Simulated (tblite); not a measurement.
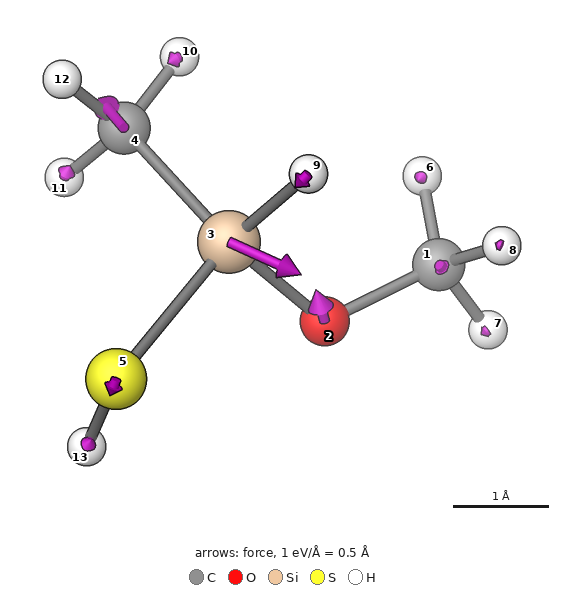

Starting geometry of C₂H₈OSSi with the computed forces as purple arrows. A ball-and-stick model, seen at a tilt.

The calculation used GFN2-xTB geometry optimisation, gas phase (tblite 0.8.0). 

> What follows when this structure is relaxed?

It isn't relaxed: the largest force vector, on Si3, is 1.76 eV/Å. The final displacements have little in common with the starting forces (cosine between the two patterns 0.14). The largest move after the best rigid fit is that of H13, 1.01 Å. Largest moves by element: H 1.01 Å, S 0.48 Å, C 0.21 Å, O 0.19 Å, Si 0.12 Å. Among the contacts that change: Si3–C4 1.842 → 1.895 Å, O2–Si3 1.660 → 1.625 Å, Si3–H9 1.486 → 1.464 Å, S5–H13 1.339 → 1.322 Å. Among the angles between lasting bonds that change: C1–O2–Si3 119.4° → 127.3°, O2–Si3–S5 107.0° → 101.2°, O2–Si3–H9 108.2° → 110.6°. Among other motions, groups turn about Si3–S5 by about 65°, O2–Si3 by about 25°. Over 105 geometry steps the energy falls by 17.6 kJ/mol. The run took 0.89 s on 1 thread of Arm Neoverse N1, on a shared host.
